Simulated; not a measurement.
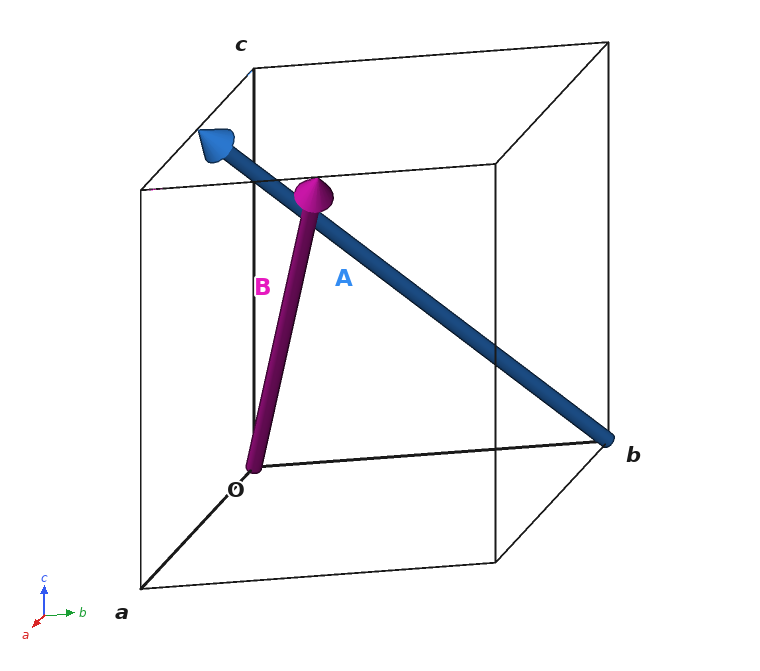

Crystal: NaLiAgN, the end point of a relaxation with DFT PBE, scalar-relativistic, plane waves, PAW; the starting structure was generated, so it need not be a known form of this composition. Each arrow starts at a corner of the unit cell and ends on its surface; where a tip isn't a corner, dashed lines run from it parallel to the axes. All values are computed from the atomic coordinates in the standard setting (tolerance 0.002 Å).

a = 4.065 Å, b = 4.065 Å, c = 4.783 Å, α = 90.00°, β = 90.00°, γ = 120.00°.

Question: Index the directions.

Answer: Arrow A runs from (0, 1, 0) to (1/2, 0, 1), so [1 −2 2], in four indices [4 −5 1 6]; Arrow B runs from (0, 0, 0) to (1, 1/2, 1), so [2 1 2], in four indices [1 0 −1 2].

Question: How long is the vector ua + vb + wc in each case, and what angles do the directions make?

Answer: A 14.394 Å; B 11.878 Å. A–B: 47.1°.

Time and hardware: the PBE elastic-constant run behind this (4 atoms in its input) needed 10 min of wall time on one thread (processor not recorded). The program was a development build.
